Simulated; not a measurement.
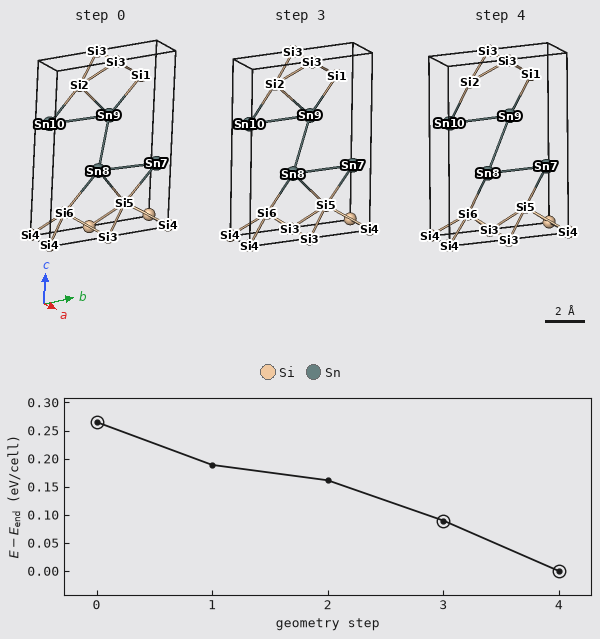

Frames of a relaxation of solid Si$_{3}$Sn$_{2}$ (a generated structure, set up in P1) (coarse preliminary run), marked on the history of the run. A ball-and-stick model of the cell of the calculation, reduced to other axes, seen slightly off an axis. Lengths and directions refer to the drawn axes.

Theory: DFT PBE, scalar-relativistic, plane waves, PAW. Set-up: plane-wave cutoff 420 eV; k-point mesh 6 × 4 × 4; occupations gaussian; smearing width 0.2 eV; no spin polarisation; cell and atoms relaxed; force threshold 0.025 eV/Å; at most 60 steps.

### Describe the path.

The run was cut off at its time limit before the relaxation converged, so the last structure is only a point on the way. The atom that moves furthest relative to the cell is Sn8 (0.40 Å roughly along [−1 −2 0]). By element the largest moves are Sn 0.40 Å, Si 0.25 Å. The volume changes by +4.5 %, with a 3.260 → 3.301 Å (+1.2 %), b 6.430 → 6.413 Å (−0.3 %), c 9.593 → 9.894 Å (+3.1 %), α 83.0° → 89.3°, β 81.8° → 80.7°, γ 88.1° → 87.9°. Near-neighbour distances that change, for instance: Si1–Sn10 3.068 → 3.770 Å, Si6–Sn7 3.203 → 3.898 Å, Si1–Sn10 (another image) 3.193 → 3.796 Å, Si2–Sn9 3.113 → 3.712 Å. Among the angles between lasting bonds that change: Si1–Sn9–Sn10 58.6° → 75.1°, Si5–Sn7–Sn8 122.6° → 106.9°, Si5–Sn7–Sn8 119.3° → 103.6°. The space group stays P1 (No. 1). After 4 geometry steps the energy has fallen by 0.265 eV per cell of the calculation. Largest force component: 0.31 eV/Å at the start, 0.12 eV/Å at the end. The pressure goes from 1.64 to 0.34 GPa. From step 0 to 3: Sn8 moves most (0.25 Å), volume +3.6 %, energy −0.175 eV per cell of the calculation. From step 3 to 4: Sn7 moves most (0.20 Å), volume +1.0 %, energy −89.8 meV per cell of the calculation.

| step | E − E(0), meV/atom | largest force component, eV/Å | pressure, GPa | volume, Å³/atom |
| --- | --- | --- | --- | --- |
| 0 | 0.00 | 0.3082 | 1.64 | 19.754 |
| 1 | -7.63 | 0.2119 | -0.46 | 20.430 |
| 2 | -10.36 | 0.1532 | -0.23 | 20.336 |
| 3 | -17.53 | 0.0889 | -0.11 | 20.458 |
| 4 | -26.51 | 0.1243 | 0.34 | 20.653 |

Cost: the PBE cell relaxation behind this (10 atoms in its input) was stopped at its time limit after 9.1 min of wall time on one thread of Intel Xeon at 2.5 GHz (Skylake/Cascade Lake), with a peak memory of 0.66 GiB. Launch command: `dft run input.yaml --threads 1 --pin off --max-ram 2560MiB --backend cpu --events-out ev --progress --plain --runs-dir out`. The host was shared with other jobs. The program was a development build.
